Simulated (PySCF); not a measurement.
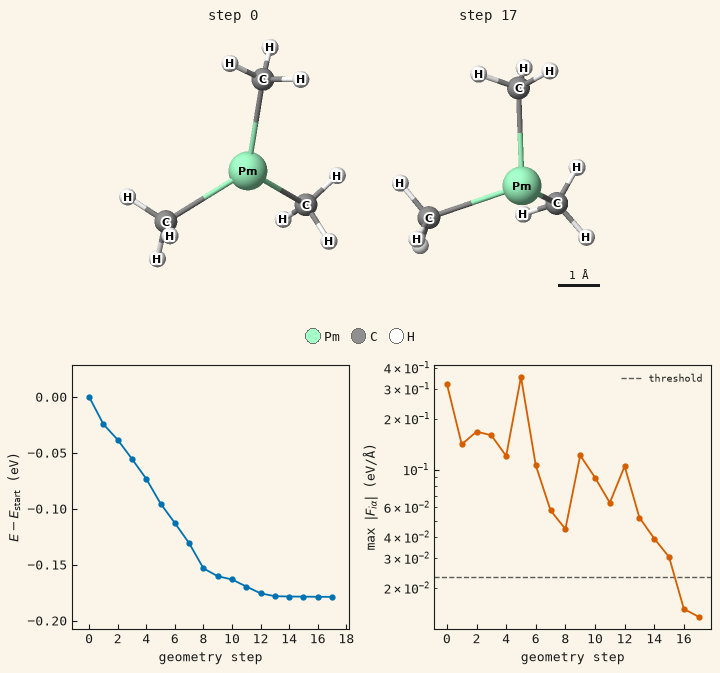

First and last geometry of a relaxation of C3H9Pm, with the history of the run. A ball-and-stick model, seen from a free direction.

The start is a saddle point found before, displaced along its imaginary mode.

Level of theory: PySCF, RKS PBE0, Pm lcecp-1-SVP with ECP50, C def2-SVP, H def2-SVP; non-relativistic Hamiltonian with scalar-relativistic core potentials; density fitting.

The input:
```
mol = gto.M(atom='''
Pm    -0.00000    -0.00000    -0.03138
C      2.45252    -0.01877     0.10222
H      2.87490     0.37755    -0.86002
H      2.87631     0.64722     0.89670
H      2.91838    -1.02394     0.25000
C     -1.21001     2.13333     0.10222
H     -1.76441     2.30096    -0.86002
H     -1.99866     2.16735     0.89670
H     -0.57243     3.03936     0.25000
C     -1.24251    -2.11456     0.10222
H     -1.11048    -2.67851    -0.86002
H     -0.87765    -2.81456     0.89670
H     -2.34595    -2.01542     0.25000''',
    basis={'Pm': 'lcecp-1-SVP', 'C': 'def2-SVP', 'H': 'def2-SVP'},
    ecp={'Pm': 'lcecp-1-SVP'},
    charge=0, spin=0)
mf = dft.RKS(mol, xc='PBE0')
mf.grids.atom_grid = (50, 194)  # f atoms: at least (60, 302), unpruned
mf = mf.density_fit()  # Pm AutoAux, C def2-universal-JKFIT, H def2-universal-JKFIT
mf.conv_tol = 1e-08; mf.max_cycle = 55
mf.kernel(dm0)
# quasi-Newton relaxation in Cartesian coordinates to a largest gradient under 0.00045 Eh/bohr, steps kept in the point group
```

Command:
```bash
OMP_NUM_THREADS=2 python run.py
```

Did the run converge, and what did it change?

It converged. The energy falls by 0.179 eV in 17 geometry steps. Largest force component: 0.32 eV/Å at the start, 0.013 eV/Å at the end. The largest move after the best rigid fit is that of Pm1, 0.85 Å. Largest moves by element: Pm 0.85 Å, H 0.56 Å, C 0.22 Å. Among the contacts that change: Pm1–C10 2.456 → 2.423 Å, C10–H11 1.123 → 1.109 Å. Among the angles between lasting bonds that change: C2–Pm1–C6 119.7° → 106.7°, Pm1–C10–H11 109.0° → 114.6°, Pm1–C10–H12 114.3° → 110.5°.

| step | E − E(0), eV | largest force component, eV/Å |
| --- | --- | --- |
| 0 | 0.0000 | 0.3199 |
| 1 | -0.0244 | 0.1409 |
| 2 | -0.0383 | 0.1677 |
| 3 | -0.0555 | 0.1596 |
| 4 | -0.0733 | 0.1202 |
| 5 | -0.0954 | 0.3528 |
| 6 | -0.1127 | 0.1059 |
| 7 | -0.1308 | 0.0573 |
| 8 | -0.1532 | 0.0445 |
| 9 | -0.1603 | 0.1213 |
| 10 | -0.1631 | 0.0898 |
| 11 | -0.1695 | 0.0637 |
| 12 | -0.1756 | 0.1047 |
| 13 | -0.1781 | 0.0520 |
| 14 | -0.1784 | 0.0391 |
| 15 | -0.1785 | 0.0305 |
| 16 | -0.1786 | 0.0150 |
| 17 | -0.1787 | 0.0135 |

Cost: the PySCF run behind this (13 atoms in its input) took 1.7 min (wall time) on 2 threads of Arm Neoverse V1. The host was shared, so the time is rough.
